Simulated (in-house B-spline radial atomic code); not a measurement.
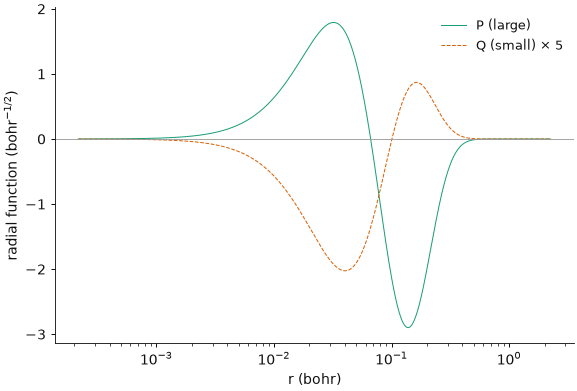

The U⁷²⁺ ion in the configuration [Ne] 3s2 3p5 3d2 6f1 (open shells shared over both j by 2j + 1). Theory: Dirac-Hartree-Fock, average of configuration, Fermi nucleus, basis-set limit (computed with an in-house B-spline radial code).

The plot shows the large and small radial components of one occupied spinor.

> Which spinor (n, l, j) is it?

It is 3p3/2. The spinor has κ = −2: the large component has l = 1 and 1 radial node (r = 0.0663 bohr), the small one has l = 2. The small component carries 1.0 % of the norm; ⟨r⟩ = 0.146 bohr and the eigenvalue is −9505 eV. The nodes of P give n − l − 1 and its extent picks the shell; Q has as many nodes as P for κ < 0 and one more for κ > 0.

Run time: the run behind this took 0.68 s on one thread (processor not recorded).
